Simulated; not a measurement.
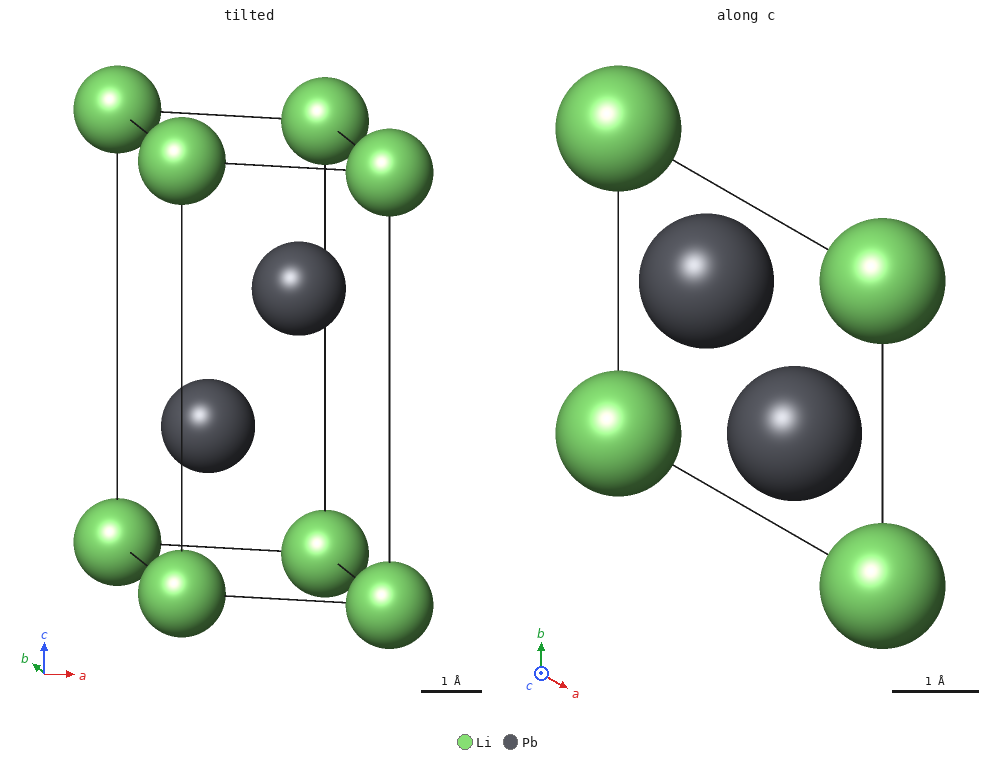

Spheres-only drawing of the structure, looking slightly off an axis and along the c axis. The conventional unit cell is outlined; an atom on or near a face, edge or corner is repeated at each equivalent position.

LiPb₂, space group P-3m1 (No. 164), a = 3.556 Å, b = 3.556 Å, c = 7.483 Å, α = 90.00°, β = 90.00°, γ = 120.00°. The model was built from a structure type filled with these elements by a generator (whether the compound takes this form wasn't checked). Earlier steps of the study may have refined or changed the cell and positions. It was the input of a calculation with the program.

This one geometry was computed with an electronic-structure code (DFT, plane waves, PAW) at three levels of theory: r2SCAN, PBE and PBE with spin-orbit coupling.

How does the band gap change with the level of theory?

Answer. All levels give a metal.

Collect the results in a table.

Answer.
| level | cutoff (eV) | k-mesh of the run's cell | gap (eV) | pressure (GPa) |
| --- | --- | --- | --- | --- |
| r2SCAN | 500 | 18×18×6 | metal | -0.9 |
| PBE | 420 | 18×18×6 | metal | 0.0 |
| PBE with spin-orbit coupling | 420 | 18×18×6 | metal | 0.0 |

Gaps are taken on the k-mesh, the band path or extra points of each run.

Wall time of the runs with 3 atoms in the input: PBE single point, 95 s; r2SCAN single point, 1.9 min; PBE single point with spin-orbit coupling, 3 min. They ran on one thread of Intel Xeon Platinum 8259CL (Skylake/Cascade Lake). The times give a sense of scale, and aren't a controlled comparison. The hosts were shared, so the times are rough. The program was a development build.
